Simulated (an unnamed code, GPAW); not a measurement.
# A Ga chain with an S atom bridging one bond: relaxation, then transmission at several levels, part 2 of 4

How well does a Ga chain with an S atom bridging one bond conduct once its atoms have relaxed, and how much do cheaper levels lose?

GPAW 26.7.0 and the unnamed code; unnamed-code plane waves; relaxation of the junction with the lead ends held; PAW set soft_1 (the session's first sound run).

So far. Step 2 (Relaxation): The relaxation lowered the energy of the cell by 0.551 eV.

### Step 3. Plane-wave reference (PBE)

A plane-wave run comes first: its basis does not favour the atoms, so it serves as the reference for the orbital bases.

This step: unnamed-code plane waves; Landauer transmission by layers, zero bias; PAW set soft_1 (unnamed code).

Contents of input.yaml:

```yaml
crystal:
  lattice:
    - [9.0, 0.0, 0.0]
    - [0.0, 9.0, 0.0]
    - [0.0, 0.0, 30.8]
  atoms:
    - { symbol: Ga, position: [0.5, 0.5, 0.0413961039] }
    - { symbol: Ga, position: [0.5, 0.5, 0.1241883117] }
    - { symbol: Ga, position: [0.5, 0.5, 0.2069805195] }
    - { symbol: Ga, position: [0.5, 0.5, 0.2897727273] }
    - { symbol: Ga, position: [0.6324808227, 0.4798931881, 0.3685609527] }
    - { symbol: Ga, position: [0.5517105553, 0.4895374219, 0.4552948254] }
    - { symbol: S, position: [0.7575827618, 0.483288591, 0.4999648443] }
    - { symbol: Ga, position: [0.5516857098, 0.4904725545, 0.5445977338] }
    - { symbol: Ga, position: [0.6338083685, 0.4841372913, 0.6313907374] }
    - { symbol: Ga, position: [0.5, 0.5, 0.7102272727] }
    - { symbol: Ga, position: [0.5, 0.5, 0.7930194805] }
    - { symbol: Ga, position: [0.5, 0.5, 0.8758116883] }
    - { symbol: Ga, position: [0.5, 0.5, 0.9586038961] }
kpoints:
  mp_grid: { grid: [1, 1, 3] }
hamiltonian:
  xc: pbe
  pseudopotentials: { kind: paw, paw: { folder: soft_1 } }
scf:
  occupations: { method: fermi_dirac, width: 0.1 }
output:
  transmission:
    leads: [[0, 1]]
    e_range: [-2, 2]
    de: 0.025
    kmesh: [1, 1]
    reduced_basis: true
  write_potential: true
  write_density: true
  volumetric_format: npy
  elf: true
```

Command:

```bash
dft run input.yaml --threads 4 --pin off --max-ram 8192MiB --backend cpu --events-out ev --progress --plain --runs-dir out
```

Numbers of over 12 decimals in the logs are rounded to 6 here.

What it wrote:

```text
[...]
Crystal: 13 atoms, lattice volume = 2494.800 Å³
Basis set: ecut = 420 eV, 48675 PW (Γ)
Bands: 98, of which v1, the nominal top of the filled ones, is band 81 counted from 1 (80 counted from 0)
Symmetry: 1 space group operations
[...]
k-points: 2 of 3 (time reversal used)
[...]
SCF iter   1: F=—  HF=-46286.843804 eV  |F-HF|=—  |Δ(HF+E_count)|=         —  Δρ=1.02e-2  dr2=7.58e0  ethr=3.10e-3  ⟨swp⟩=6.0  Hψ=796  notcnv=0
[...]
SCF iter  14: F=-46284.937920 eV  HF=-46284.937920 eV  |F-HF|=1.83e-8  |Δ(HF+E_count)|=   3.94e-8  Δρ=6.45e-7  dr2=3.87e-8  ethr=6.17e-11  ⟨swp⟩=7.5  Hψ=690  notcnv=0
SCF 1 converged in 14 iterations: F = -46284.937920 eV  dr2 = 3.87e-8
[...]
transmission: 39 of 234 steps passed
transmission: 78 of 234 steps passed
[...]
transmission: 234 of 234 steps passed
WARN: The output density's exchange-correlation potential varies sharply where the density is thin. Do not read a vacuum level from v_tot or v_xc, or from such a field of the output density. On a cell that repeats whose density bears no net charge and no dipole along the vacuum's axis use v_es (v_loc + v_h of the components); under efield.dipole_correction with no amplitude use v_es + v_field, which holds any externa [...]
SCF converged after 14 iterations
Free energy (F): -46284.937920 eV
[...]
Internal energy: -46284.278199 eV  (E = F + TS)
E sigma→0 (E₀):  -46284.608059 eV
Entropy (-TS):   -0.659721 eV (-50.748 meV/atom)
Fermi energy:    -2.535744 eV
[...]
--- Band table (eV) ---
  k-point 0: bands = [... 77 lower, -2.7740, -2.7535, -2.6260, -2.5317, -2.5225, -2.3937, -2.3580, -2.1059, ... 13 higher]
  k-point 1: bands = [... 77 lower, -2.8033, -2.7555, -2.7101, -2.6186, -2.4942, -2.4073, -2.2674, -2.0919, ... 13 higher]
--- Transmission ---
  basis      : 717 plane waves across, 39 finite elements along
  points     : 1, standing for a mesh of 1 x 1
  filling    : by the input's occupations and mesh, since the crystals that have channels conduct as metals do. If one of these is a semiconductor, that mesh has misplaced its level
  energies   : 161 from -2.000000 to 2.000000 eV about the Fermi level, 0.025000 eV apart; the leads are filled to 0.000000 eV, and channels, transmission and decay are at 0.000000 eV
  crystal 0  : Ga1, at the sites [0, 1], period 2.5500 Å, over 20.40 Å; its Hamiltonian steps by up to 21.3 meV
    offset         : up to 0.0000 Å between an atom of the period and one for which it stands
    filled         : 39.1 meV over the level at which it is neutral
    channels       : 3.000000e0 a spin
    conductance    : 2.8696e14 S/m² at 300 K; may be off by some 0.0 % by where its bands' edges are placed, 0.0 % from the distance to neutral
  junction   : crystal 0 to crystal 0, 0.70 to 28.95 Å
    transmission   : 1.010555e0 a spin
    error estimate : 2.353029e-4 a spin from the reduction of the transverse basis, at the most 1.081035e-3 at -0.175000 eV
    conductance    : 9.6668e13 S/m² at 300 K (9.6668e13 on every other energy)
    error estimate : 0.0 % from the energy spacing and 0.0 % from band edges of the leads and from resonances (wavevectors taken as independent; lower de), 0.0 % from the reduction of the transverse basis, 0.1 % from the steps of its leads' Hamiltonians or their offsets (lay more layers), 0.1 % from the distance to neutral
    resistance     : 6.8599e-3 Ω µm² beyond half of each lead's own
```

The job ended after 68 s (4 threads of Arm Neoverse V2, shared host; peak memory 2.5 GiB).

In the SCF lines HF is the Harris–Foulkes energy and dr2 the Hartree energy of the density residual, in eV; the loop may stop once dr2 is under the threshold and the program's other checks hold. Hψ counts applications of the Hamiltonian.

This step gave:

| Property | Result |
| --- | --- |
| free energy | -46284.9379 eV |
| lead level | 0 eV from the Fermi level |
| transmission at the Fermi level (one spin) | 1.011 |
| open channels of the lead at the Fermi level (one spin) | 3 |
| step of the potential along the lead | 21.3 meV |
| offset of the lead | 0 Å |
| filling of the lead less its bulk value, in size | 39.1 meV |
| conductance | 1.011 G₀ |

One spin. Transmission, zone mean against energy, zero at the Fermi level:

```csv
energy (eV),"transmission, zone mean"
-2.0000,0.290
-1.7500,0.554
-1.5500,0.938
-1.5000,0
-1.2500,0.0253
-1.0000,0.0326
-0.7500,0.0696
-0.5000,0.150
-0.2500,0.932
0.0000,1.01
0.2500,1.02
0.5000,1.02
0.7500,1.02
1.0000,1.02
1.2500,1.05
1.5000,1.14
1.7500,1.31
2.0000,1.66
```

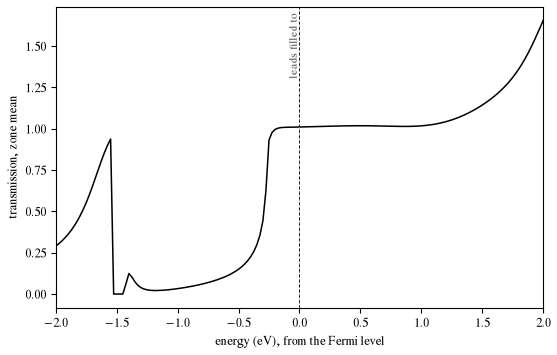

Transmission, zone mean against energy.

One spin. The open channels, zone mean by energy, zero at the Fermi level:

```csv
energy (eV),"open channels, zone mean"
-2.0000,1
-1.7500,1
-1.5000,0
-1.2500,1
-1.0000,1
-0.7500,1
-0.5000,1
-0.2500,3
0.0000,3
0.2500,3
0.5000,3
0.7500,3
1.0000,3
1.2500,3
1.5000,3
1.7500,3
2.0000,3
```

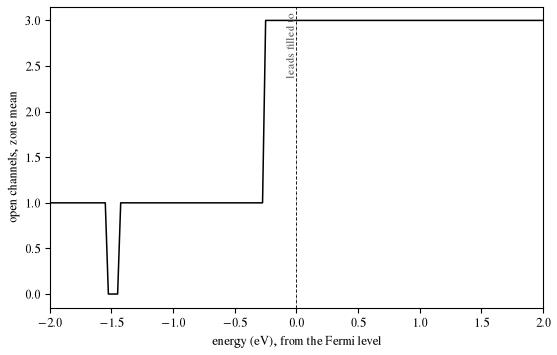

Open channels, zone mean against energy.

Crystal 0, spin -, k parallel (0, 0); distinct values, listed up to 1.5 1/Å. Table of Im kz of the slowest decaying states by energy, zero at the Fermi level:

```csv
energy (eV),decay 1 (Å⁻¹),decay 2 (Å⁻¹),decay 3 (Å⁻¹),decay 4 (Å⁻¹)
-2.000,0.643,0.643,1.14,1.27
-1.500,0.00485,0.544,0.545,1.08
-1.000,0.421,0.422,1.01,1.16
-0.500,0.236,0.238,0.947,1.10
0.000,0.873,1.04,1.15,1.15
0.500,0.793,0.973,1.10,1.10
1.000,0.704,0.902,1.04,1.04
1.500,0.603,0.826,0.972,0.975
2.000,0.480,0.741,0.901,0.907
```

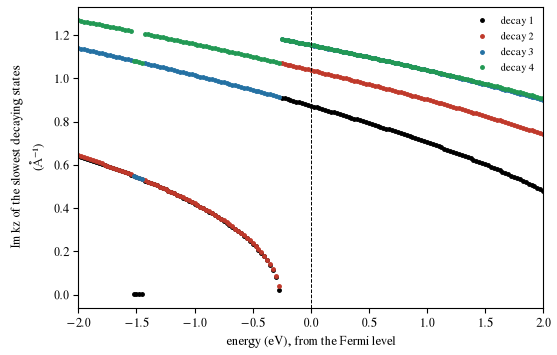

Im kz of the slowest decaying states against energy.

Crystal 0, spin -, k parallel (0, 0). The Re kz of states that move upwards by energy, zero at the Fermi level:

```csv
energy (eV),channel 1 (Å⁻¹),channel 2 (Å⁻¹),channel 3 (Å⁻¹)
-2.000,1.18,-,-
-1.800,1.20,-,-
-1.600,1.22,-,-
-1.400,-1.23,-,-
-1.200,-1.20,-,-
-1.000,-1.18,-,-
-0.800,-1.16,-,-
-0.600,-1.14,-,-
-0.400,-1.13,-,-
-0.200,-1.11,0.130,0.134
0.000,-1.09,0.258,0.260
0.200,-1.07,0.341,0.343
0.400,-1.05,0.408,0.409
0.600,-1.03,0.466,0.467
0.800,-1.02,0.517,0.518
1.000,-0.999,0.565,0.566
1.200,-0.982,0.609,0.609
1.400,-0.965,0.650,0.651
1.600,-0.948,0.689,0.690
1.800,-0.932,0.726,0.727
2.000,-0.915,0.762,0.763
```

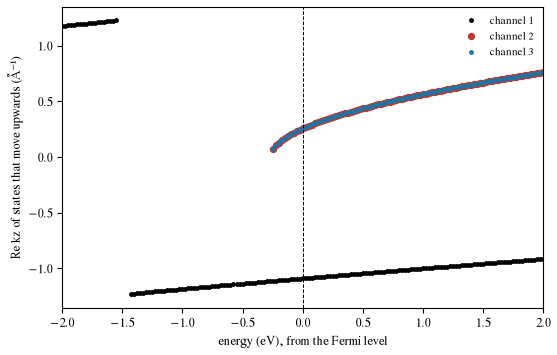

Re kz of states that move upwards, plotted against energy.

The electrostatic potential energy of an electron (with the applied field's), less the Fermi level, planar mean oscillates, so the rows of the table below give means over windows of 2 Å about each position, cut where the curve ends. Its first 14 maxima inside the range that stand out by 2 % of the span (Å: eV): 1.3: 3.54, 2.6: 3.63, 3.9: 3.55, 5.1: 3.63, 6.4: 3.53, 7.6: 3.57, 9.0: 3.44, 10.1: 3.40, 11.4: 3.37, 12.8: 3.71, 14.0: 3.87, 16.8: 3.87, 18.0: 3.71, 19.4: 3.36. Its first 14 minima: 0.7: 3.23, 1.9: 3.23, 3.3: 3.24, 4.4: 3.24, 5.8: 3.24, 7.0: 3.21, 8.3: 3.15, 9.6: 3.11, 10.7: 3.04, 12.0: 3.12, 13.4: 3.44, 15.4: 2.83, 17.4: 3.44, 18.8: 3.12.

Table of electrostatic potential energy of an electron (with the applied field's), less the Fermi level, planar mean by z; means over each step:

```csv
z (Å),"electrostatic potential energy of an electron (with the applied field's), less the Fermi level, planar mean (eV)"
0,3.40
2,3.45
4,3.39
6,3.41
8,3.37
10,3.23
12,3.39
14,3.52
16,3.24
18,3.49
20,3.25
22,3.28
24,3.41
26,3.43
28,3.42
30,3.40
```

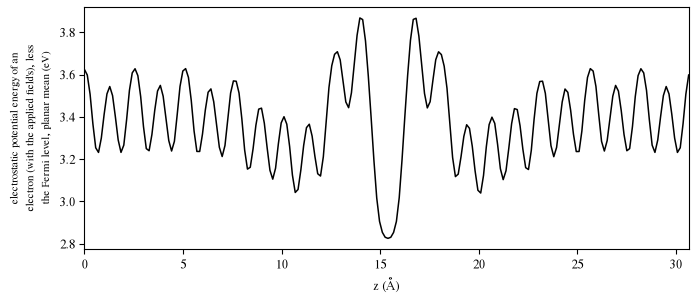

Electrostatic potential energy of an electron (with the applied field's), less the Fermi level, planar mean, plotted against z.

The valence density, planar mean oscillates, so the rows of the table below give means over windows of 2.57 Å about each position, cut where the curve ends. Its maxima inside the range that stand out by 2 % of the span (Å: e/Å³): 1.3: 0.215, 3.9: 0.214, 6.4: 0.212, 9.0: 0.208, 11.4: 0.208, 14.0: 0.214, 16.8: 0.213, 19.4: 0.208, 21.8: 0.208, 24.4: 0.212, 26.9: 0.214, 29.5: 0.215. Its minima: 2.6: 0.0138, 5.1: 0.0138, 7.7: 0.0138, 10.1: 0.0150, 12.7: 0.0114, 14.7: 0.0522, 18.1: 0.0114, 20.7: 0.0150, 23.1: 0.0138, 25.7: 0.0138, 28.2: 0.0138.

The valence density, planar mean by z; means over each step:

```csv
z (Å),"valence density, planar mean (e/Å³)"
1.28,0.0626
3.85,0.0626
6.42,0.0627
8.99,0.0630
11.56,0.0617
14.13,0.0771
16.70,0.0764
19.27,0.0617
21.84,0.0629
24.41,0.0627
26.98,0.0626
29.55,0.0663
```

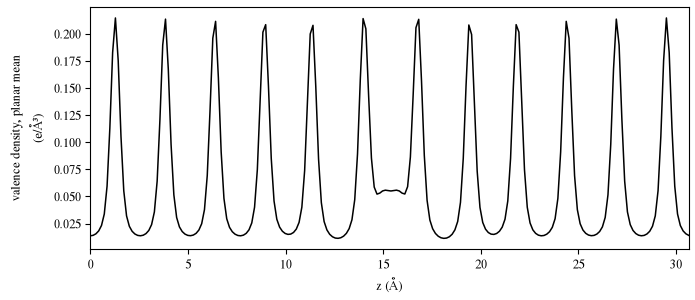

Valence density, planar mean, plotted against z.

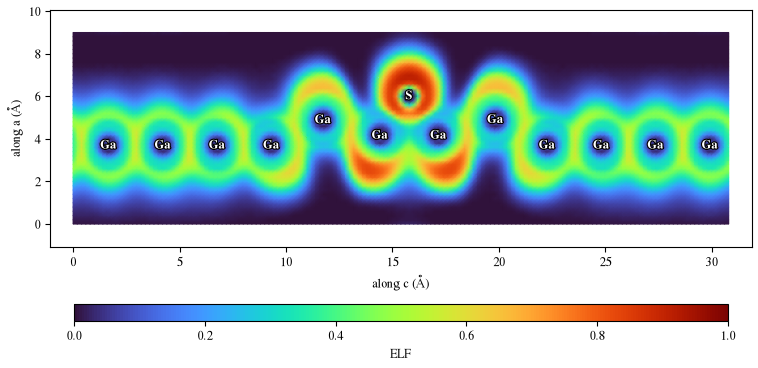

ELF in the ca plane at fractional y = 0.480, with atoms of Ga and S within 0.2 Å of it. It is the smooth field of the valence electrons, not physical close to the nuclei.

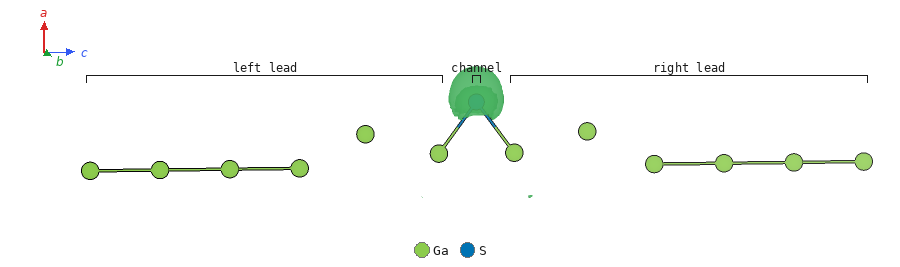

Surface of ELF = 0.83.

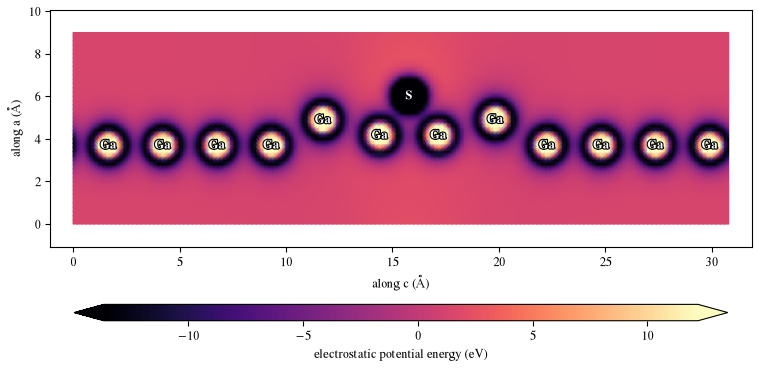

Electrostatic potential energy in the ca plane at fractional y = 0.480, with atoms of Ga and S within 0.2 Å of it. With pseudopotentials it is smooth inside the atoms' cores, unlike the true potential.

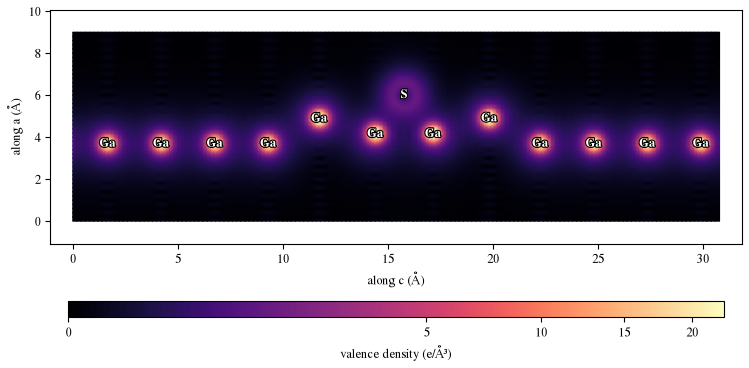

Valence density in the ca plane at fractional y = 0.480, with atoms of Ga and S within 0.2 Å of it. It is the smooth field of the valence electrons, not physical close to the nuclei. The colour scale is stretched toward low values.

T at the Fermi level is 1.01 of 3 open channels a spin.

[end of part 2 of 4]

[Logs are printed without paths, hosts, clocks, repeated set-up lines and the standing remarks that a program may print on its own settings, such as how far it seeks lower states.]

[Hosts, paths, dates, database ids (printed as entryN), source tags and the programs' standing remarks are cut or masked in the printed files.]
